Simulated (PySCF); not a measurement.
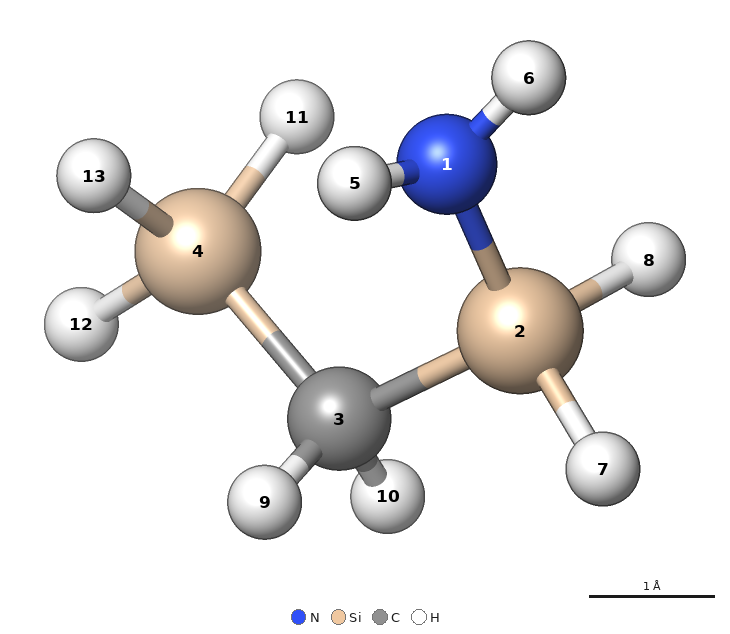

Numbered structure. The geometry was computed by an optimisation with PBE0-D3(BJ)/def2-SVP. No frequency run is at hand to confirm it as a minimum.

Give the bond lengths.

| bond | length (Å) | order |
| --- | --- | --- |
| N1–Si2 | 1.737 | single |
| N1–H5 | 1.015 | single |
| N1–H6 | 1.014 | single |
| Si2–C3 | 1.877 | single |
| Si2–H7 | 1.504 | single |
| Si2–H8 | 1.495 | single |
| C3–Si4 | 1.884 | single |
| C3–H9 | 1.104 | single |
| C3–H10 | 1.103 | single |
| Si4–H11 | 1.495 | single |
| Si4–H12 | 1.498 | single |
| Si4–H13 | 1.494 | single |

Timing: a run of the PBE0-D3(BJ)/def2-SVP geometry optimisation behind this (13 atoms in its input) took 42 s (wall time) on one thread of Arm Neoverse V1, with a peak memory of 0.45 GiB. The host was shared, so the time is rough.
